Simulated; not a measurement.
# Electron bands of 1T-BiSI monolayer

1T-BiSI monolayer, a = 4.130 Å in the plane. These bands were computed with PBE (a plane-wave cutoff of 420 eV and 12 × 12 × 1 k-points). Zero is the top of the valence band.

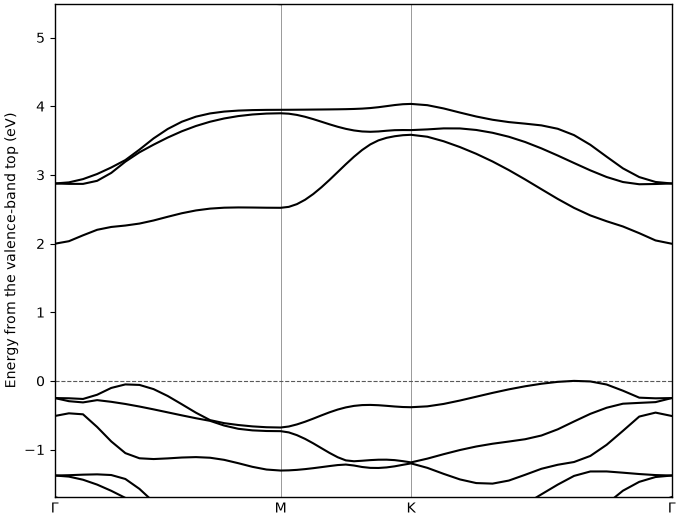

On the lines shown, the highest filled state is between Γ and K (about 37 % of the way from Γ), the lowest empty one at Γ. The gap between them is 2.00 eV and indirect; the smallest vertical gap is 2.25 eV, at Γ. Gaps from PBE tend to fall short of measured ones, often by a third or more. Spin–orbit coupling is left out.

| point | highest filled (eV) | lowest empty (eV) | difference (eV) |
| --- | --- | --- | --- |
| Γ | −0.25 | 2.00 | 2.25 |
| M | −0.68 | 2.52 | 3.20 |
| K | −0.38 | 3.58 | 3.97 |

Measured cost: 5.5 s on 4 threads of AMD EPYC 9R45 (Zen 5), shared host (SCF, bands and DOS, PBE-D3(BJ), BiSI, 3 atoms, k-mesh 12×12×1, cutoff 420 eV).
